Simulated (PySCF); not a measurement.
## Electronic structure of C$_{4}$H$_{7}$S$_{2}$ (SMILES C[C]1SCCS1) (doublet) in real space

Input file:

```
{"job": {"kind": "epr", "basis": "pcH-1"}, "charge": 0, "multiplicity": 2}
C      2.347521     0.159776    -0.154796
C      0.867075     0.127111    -0.075200
S     -0.080888    -0.439166    -1.416130
C     -1.625621     0.150937    -0.625754
C     -1.593491    -0.302750     0.816502
S      0.105724    -0.096038     1.482252
H      2.741962     0.748972     0.671963
H      2.790921    -0.839336    -0.098550
H      2.652487     0.608720    -1.099094
H     -2.470344    -0.272620    -1.164558
H     -1.637258     1.238385    -0.702967
H     -2.268399     0.279547     1.441596
H     -1.834078    -1.363053     0.907007
```

Launched as:

```sh
OMP_NUM_THREADS=1 python probes_run.py task.json out
```

Geometry: GFN2-xTB.

Computed with PySCF 2.14.0, density-fitted response routines, UKS B3LYP, pcH-1 on C H S, non-relativistic, mean-field spin-orbit, GIAO.

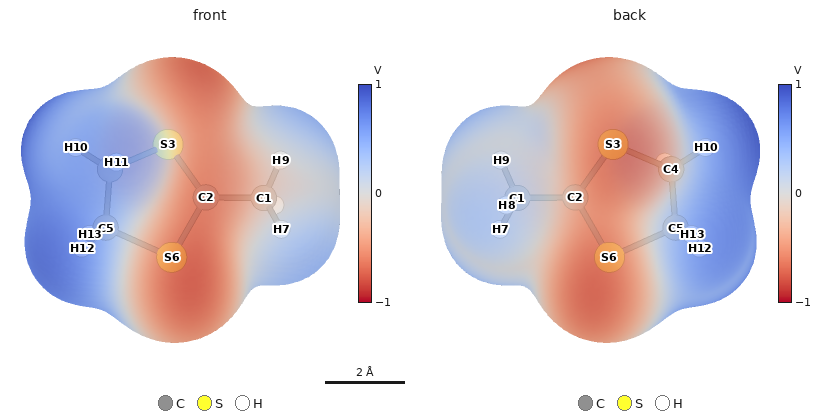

Figure 1. The molecular electrostatic potential painted on the density surface at 0.001 e/bohr³, seen from the front and from behind; the colour scale runs from red (negative) to blue (positive).

Which sites attract a positive test charge, and which a negative one?

A positive charge is drawn to the negative regions and a negative charge to the positive ones. The most negative region (about −0.8 V) lies over S3 and S6, the most positive (about +0.9 V) over H10 and H12.

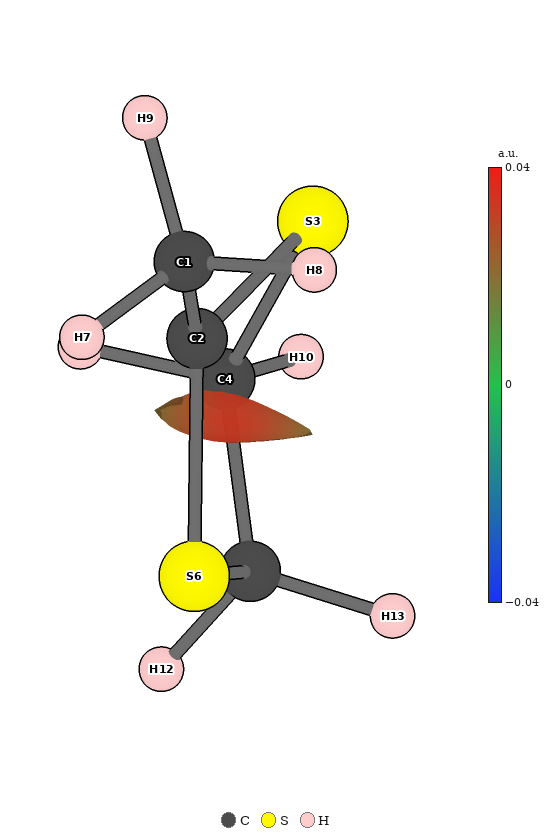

Figure 2. Non-covalent interaction (NCI) plot: the surface where the reduced density gradient is 0.4, for densities under 0.05 a.u., coloured by sign(λ₂)ρ; seen at an oblique angle.

What holds or crowds the atoms apart from the covalent bonds?

Inside the ring or cage of C2, S3, C4, C5 and S6: steric crowding (red).

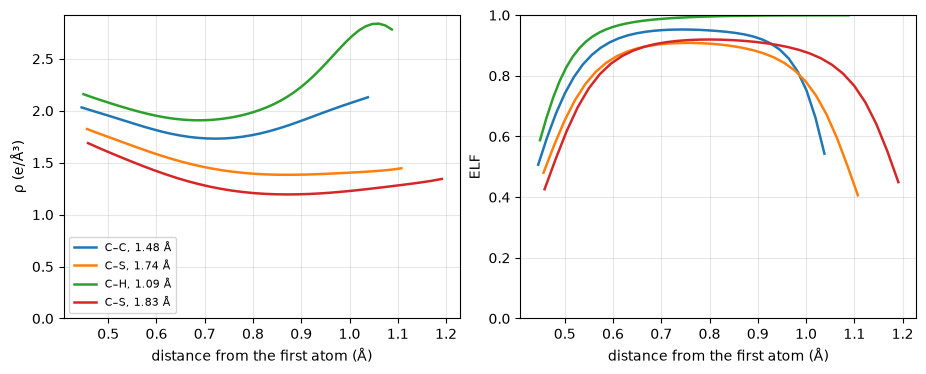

Figure 3. Electron density and electron localisation function along straight lines between neighbouring atoms. The curves leave out the atomic cores.

What can be read from the curves?

C–C (1.48 Å): the density is about 1.7 e/Å³ at the midpoint; the ELF peaks at about 0.95 between the atoms: a covalent bond.
C–S (1.74 Å): ρ at the midpoint is about 1.4 e/Å³; the ELF peaks at about 0.90 between the atoms: localised, covalent bonding.
C–H (1.09 Å): ρ is about 2 e/Å³ halfway; the ELF climbs to about 1 towards the hydrogen, as it does in any bond to H: an ordinary covalent bond to hydrogen.
C–S (1.83 Å): ρ at the midpoint is about 1.2 e/Å³; the ELF peaks at about 0.90 between the atoms: a covalent bond.

The PySCF run behind this (13 atoms in its input) needed 68 s on one thread of Arm Neoverse V2, with a peak memory of 0.85 GiB. The host was shared with other jobs, which can slow a run.
